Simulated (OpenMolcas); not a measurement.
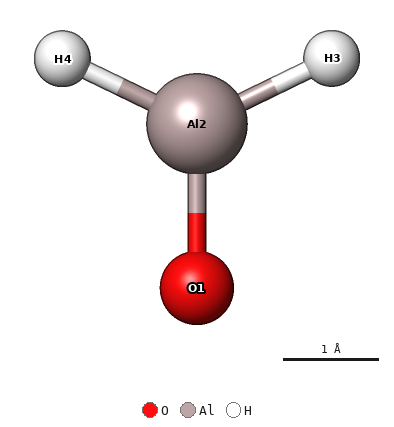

Fig. 1: The structure (ball-and-stick view, seen on its broad side; atoms are numbered from 1 in the order of the input). Sticks mark near contacts. Bond lengths as drawn: Al–H 1.58 Å and Al–O 1.73 Å.

Excited-state calculation, with input and output: AlH2O (part 1 of 4)

System: AlH2O, multiplicity 2.
Method: CASPT2/ANO-S-VDZ (OpenMolcas 26.06).

The geometry comes from this level: PBE0-D4/def2-TZVP.

### Input file
```
* AlH2O CASPT2
>>> EXPORT MOLCAS_PRINT=2
&GATEWAY
COORD
4
angstrom
O        0.062600      -0.856300       1.401400
Al       0.011300       0.029900      -0.080400
H       -1.149600      -0.360800      -1.076000
H        1.131100       1.126800      -0.265300
BASIS=ANO-S-VDZ
GROUP=NoSym
&SEWARD
&RASSCF
FILEORB=$CurrDir/step2.RasOrb
SPIN=2
NACTEL=3 0 0
INACTIVE=10
RAS2=3
CIROOT=3 3 1
LEVSHFT=1
ORBLISTING=Nothing
&CASPT2
RMULTISTATE=all
SIG1=0.2
```

Run on 1 thread of AMD EPYC (Zen 3), 176 GiB of memory available, shared host.

Run as:
```bash
export MOLCAS_MEM=1860
pymolcas step7.inp > step7.log
```

### Log
```
--- Start Module: gateway ---

                                              &GATEWAY

                       available to each process: 1.9 GB of memory, 1 thread

++    Symmetry information:
      ---------------------

                    Character Table for C1

                             E
                    a        1  x, y, xy, Rz, z, xz, Ry, yz, Rx, I
--

++    Basis set information:
      ----------------------

      Basis set label: O.ANO-S...3S2P.

      Electronic valence basis set:
      ------------------
      Associated Effective Charge   8.000000 au
      Associated Actual Charge      8.000000 au
      Nuclear Model: Point charge

      Shell  nPrim  nBasis  Cartesian Spherical Contaminant
         s      10       3        X
         p       6       2        X

      Basis set label: AL.ANO-S...4S3P.

      Electronic valence basis set:
      ------------------
      Associated Effective Charge  13.000000 au
      Associated Actual Charge     13.000000 au
      Nuclear Model: Point charge

      Shell  nPrim  nBasis  Cartesian Spherical Contaminant
         s      13       4        X
         p      10       3        X

      Basis set label: H.ANO-S...2S.

      Electronic valence basis set:
      ------------------
      Associated Effective Charge   1.000000 au
      Associated Actual Charge      1.000000 au
      Nuclear Model: Point charge

      Shell  nPrim  nBasis  Cartesian Spherical Contaminant
         s       7       2        X
--

++    Molecular structure info:
      -------------------------

                    ************************************************
                    **** Cartesian Coordinates / bohr, angstrom ****
                    ************************************************

     Center  Label                x              y              z                     x              y              z
        1      O1               0.118297      -1.618172       2.648262              0.062600      -0.856300       1.401400
        2      AL2              0.021354       0.056503      -0.151934              0.011300       0.029900      -0.080400
        3      H3              -2.172429      -0.681813      -2.033345             -1.149600      -0.360800      -1.076000
        4      H4               2.137469       2.129343      -0.501344              1.131100       1.126800      -0.265300

                    ***************************************
                    *    InterNuclear Distances / bohr    *
                    ***************************************

               1 O1            2 AL2           3 H3            4 H4
    1 O1       0.000000
    2 AL2      3.264205        0.000000
    3 H3       5.295436        2.982868        0.000000
    4 H4       5.295371        2.982734        5.368878        0.000000

                    *******************************************
                    *    InterNuclear Distances / angstrom    *
                    *******************************************

               1 O1            2 AL2           3 H3            4 H4
    1 O1       0.000000
    2 AL2      1.727343        0.000000
    3 H3       2.802224        1.578466        0.000000
    4 H4       2.802190        1.578395        2.841088        0.000000

                    **************************************
                    *    Valence Bond Angles / degree    *
                    **************************************
                          Atom centers                 Phi
                      3 H3       2 AL2      4 H4       128.31
--

            Nuclear Potential Energy             43.78513096 au

--- Stop Module: gateway /rc=_RC_ALL_IS_WELL_ ---

--- Start Module: seward ---

                                              &SEWARD

                       available to each process: 1.9 GB of memory, 1 thread

               SEWARD will generate:
                  Multipole Moment integrals up to order  2
                  Kinetic Energy integrals
                  Nuclear Attraction integrals (point charge)
                  One-Electron Hamiltonian integrals
                  Velocity integrals
                  Orbital angular momentum around (  0.0541  -0.5090   0.7936 )
                  Velocity quadrupole around (  0.0541  -0.5090   0.7936 )
                  Two-Electron Repulsion integrals

                   Integrals are discarded if absolute value <: 1.00E-14
                   Integral cutoff threshold is set to       <: 1.00E-16

            Nuclear Potential Energy             43.78513096 au

      Basis set specifications :
      Symmetry species         a
      Basis functions           26

--- Stop Module: seward /rc=_RC_ALL_IS_WELL_ ---

--- Start Module: rasscf ---

                                              &RASSCF

                       available to each process: 1.9 GB of memory, 1 thread

      Header of the ONEINT file:
      --------------------------

      OrdInt status: non-squared

      Cartesian coordinates in angstrom:
      -----------------------------------------------------
      No.  Label        X            Y            Z
      -----------------------------------------------------
       1   O1         0.06260000  -0.85630000   1.40140000
       2   AL2        0.01130000   0.02990000  -0.08040000
       3   H3        -1.14960000  -0.36080000  -1.07600000
       4   H4         1.13110000   1.12680000  -0.26530000
      -----------------------------------------------------
      Nuclear repulsion energy =   43.78513096

++    Wave function specifications:
      -----------------------------

      Number of closed shell electrons          20
      Number of electrons in active shells       3
      Max number of holes in RAS1 space          0
      Max nr of electrons in RAS3 space          0
      Number of inactive orbitals               10
      Number of active orbitals                  3
      Number of secondary orbitals              13
      Spin quantum number                      0.5
      State symmetry                             1
--

++    Orbital specifications:
      -----------------------

      Symmetry species                           1
                                                 a
      Frozen orbitals                            0
      Inactive orbitals                         10
      Active orbitals                            3
      RAS1 orbitals                              0
      RAS2 orbitals                              3
      RAS3 orbitals                              0
      Secondary orbitals                        13
      Deleted orbitals                           0
      Number of basis functions                 26
--

++    CI expansion specifications:
      ----------------------------

      Number of CSFs                             8
      Number of determinants                     9
      Number of root(s) required                 3
      Root chosen for geometry opt.              3
      CI roots used                              1     2     3
      weights                                0.333 0.333 0.333
      highest root included in the CI            3
      max. size of the explicit Hamiltonian      8
--

++    Optimization specifications:
      ----------------------------

      RASSCF algorithm: Conventional
      Maximum number of macro iterations       200
      Maximum number of SX iterations          100
      Threshold for RASSCF energy            1.000E-08
      Threshold for max MO rotation          1.000E-01
      Threshold for max BLB element          1.000E-04
      Level shift parameter                  1.000E+00
      Make Quasi-Newton update
--

      The MO-coefficients are taken from the file:
      step2.RasOrb
      Title: RASSCF average (pseudo-natural) orbitals

      Total molecular charge    0.00

      ************************************************************************************************************************
      *                                            Wave function control section                                             *
      ************************************************************************************************************************

                                         RASSCF iterations: Energy and convergence statistics
                                         ----------------------------------------------------

          iter iter root      energy       change     param      element    value   shift minimum  type update hh:mm:ss
 Nr of preliminary CI iterations:   1
        1   1    3    0  -317.77984655    0.00E+00   9.95E-06    7  26 1  6.25E-06   0.86   0.00    SX    NO    0:00:00
        2   1    3    0  -317.77984655   -1.67E-10   8.71E-06   13  16 1 -3.76E-06   0.86   0.00    SX    NO    0:00:00
        3   1    3    0  -317.77984655   -1.03E-10   7.62E-06   13  16 1 -3.29E-06   0.86   0.00    SX    NO    0:00:00
        4   1    2    0  -317.77984655   -7.00E-11   6.66E-06   13  16 1 -2.88E-06   0.86   0.00    SX    NO    0:00:00
      Convergence after  4 iterations
        5   1    2    0  -317.77984655   -5.13E-11   6.66E-06   13  16 1 -2.52E-06   0.86   0.00    SX    NO    0:00:00

      ************************************************************************************************************************
                                                      Wave function printout:
                       occupation of active orbitals, and spin coupling of open shells (u,d: Spin up or down)
      ************************************************************************************************************************

      Note: transformation to natural orbitals
      has been made, which may change the order of the CSFs.

      printout of CI-coefficients larger than  0.05 for root  1
      energy=    -317.873836
      conf/sym  111     Coeff  Weight
             1  2u0   0.98738 0.97492
             6  uud   0.14930 0.02229

      printout of CI-coefficients larger than  0.05 for root  2
      energy=    -317.853275
      conf/sym  111     Coeff  Weight
             2  u20  -0.99908 0.99815

      printout of CI-coefficients larger than  0.05 for root  3
      energy=    -317.612428
      conf/sym  111     Coeff  Weight
             1  2u0   0.13685 0.01873
             4  udu  -0.30145 0.09087
             6  uud  -0.93786 0.87957
             8  0u2  -0.10406 0.01083

      Natural orbitals and occupation numbers for root  1
      sym 1:   1.992136   1.000000   0.007864

      Natural orbitals and occupation numbers for root  2
      sym 1:   1.000793   1.998361   0.000846

      Natural orbitals and occupation numbers for root  3
      sym 1:   1.225501   1.000000   0.774499

      ************************************************************************************************************************
      *                                                    Final results                                                     *
      ************************************************************************************************************************

++    Final optimization conditions:
      ------------------------------

      Average CI energy                            -317.77984655
      RASSCF energy for state  3                   -317.61242849
      Super-CI energy                                -0.00000000
      RASSCF energy change                           -0.00000000
      Max change in MO coefficients               4.403E-06
      Max non-diagonal density matrix element     6.665E-06
      Maximum BLB matrix element                 -2.522E-06
      (orbital pair  13,  16 in symmetry   1)
      Norm of electronic gradient            2.982E-01
--

      Final state energy(ies):
      ------------------------

::    RASSCF root number  1 Total energy:   -317.87383632
::    RASSCF root number  2 Total energy:   -317.85327485
::    RASSCF root number  3 Total energy:   -317.61242849
      Von Neumann Entropy (Root   1) =  0.53708

      Mulliken population analysis for root number:  1
      -----------------------------------------------

++    Molecular charges:
      ------------------

      Mulliken charges per centre
      ---------------------------

                O1      AL2     H3      H4
      Total    8.6393 11.9836  1.1885  1.1885

      N-E     -0.6393  1.0164 -0.1885 -0.1885

      Total electronic charge=   23.000000

      Total            charge=   -0.000000
--

      Expectation values of various properties for root number:  1
      -----------------------------------------------------------

++    Molecular properties:
      ---------------------

      Charge (e):
                      =   -0.0000
      Dipole Moment (debye):
      Origin of the operator (angstrom)=    0.0286   -0.2693    0.4199
                   X= -8.5198E-02               Y=  1.4777E+00               Z= -2.4714E+00           Total=  2.8808E+00
      Quadrupole Moment (debye*angstrom):
      Origin of the operator (angstrom)=    0.0286   -0.2693    0.4199
                  XX= -2.0598E+01              XY= -2.0871E+00              XZ= -1.4100E+00              YY= -2.0765E+01
                  YZ=  2.7591E+00              ZZ= -2.3557E+01
      In traceless form (debye*angstrom)
                  XX=  1.5626E+00              XY= -3.1306E+00              XZ= -2.1150E+00              YY=  1.3132E+00
                  YZ=  4.1386E+00              ZZ= -2.8758E+00
--

      Mulliken spin population analysis for root number:  1
      ---------------------------------------------------

++    Molecular charges:
      ------------------

      Mulliken spin population per centre
      ---------------------------

                O1      AL2     H3      H4
      Total    0.9965 -0.0235  0.0135  0.0135

      Total electronic spin=    1.000000
--

      LoProp population analysis for root number:  1
      -----------------------------------------------

++    LoProp analysis:
      ----------------

++    Static properties:
      ------------------

      LoProp Charges per center

                   O1       AL2      H3       H4
      Nuclear      8.0000  13.0000   1.0000   1.0000
      Electronic  -8.5420 -12.1479  -1.1551  -1.1551

      Total       -0.5420   0.8521  -0.1551  -0.1551
--

      Natural Bond Order analysis for root number:  1
```

Timing: the OpenMolcas run behind this (4 atoms in its input) took 3.6 s of wall time on one thread of AMD EPYC 7R43 (Zen 3). The machine was shared with other jobs.
